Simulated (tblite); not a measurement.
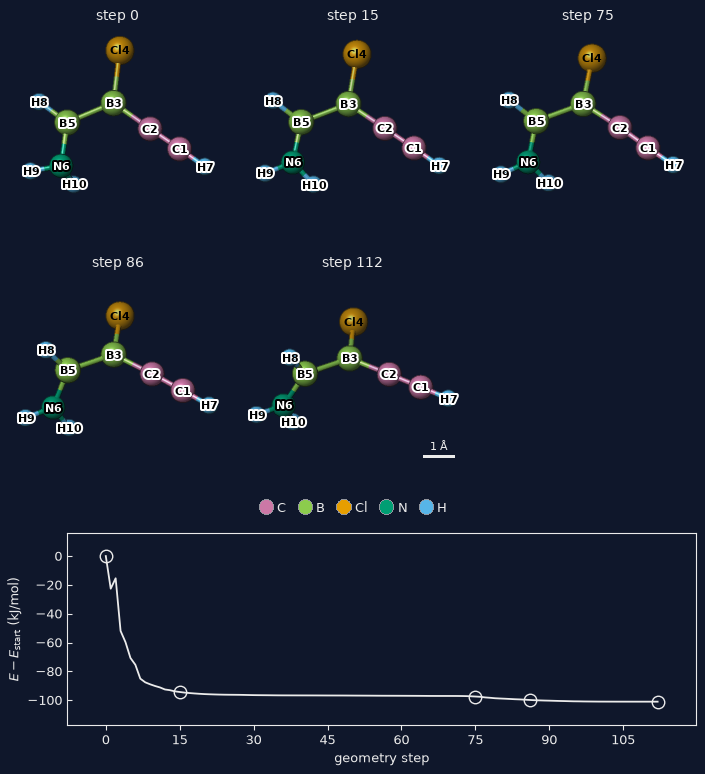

Frames of a relaxation of C₂H₄B₂ClN, marked on the history of the run. A ball-and-stick model, seen at a tilt.

Computed with GFN2-xTB geometry optimisation, gas phase in tblite 0.8.0. 

Q: What happens along the run?

A: After 112 geometry steps the energy has fallen by 101.1 kJ/mol. The largest move after the best rigid fit is that of H8, 1.65 Å. By element the largest moves are H 1.65 Å, Cl 1.13 Å, N 0.80 Å, C 0.42 Å, B 0.40 Å. Among the contacts that change: B5–N6 1.522 → 1.382 Å, B3–Cl4 1.848 → 1.731 Å, N6–H10 1.039 → 1.007 Å, C2–B3 1.523 → 1.512 Å. Among the angles between lasting bonds that change: B5–N6–H9 107.3° → 124.0°, B5–N6–H10 107.6° → 124.0°, C2–B3–Cl4 120.3° → 115.2°. Groups turn about B3–B5 by about 90°. From step 0 to 15: H10 moves most (0.40 Å), energy −94.3 kJ/mol. From step 15 to 75: H8 moves most (0.41 Å), energy −3.14 kJ/mol. From step 75 to 86: H atoms move most (0.54 Å), energy −2.39 kJ/mol. From step 86 to 112: H10 moves most (0.52 Å), energy −1.19 kJ/mol.

The GFN2-xTB geometry optimisation behind this (10 atoms in its input) needed 0.94 s of wall time on one thread of Arm Neoverse N1, with a peak memory of 0.18 GiB. The host was shared, so the time is rough.
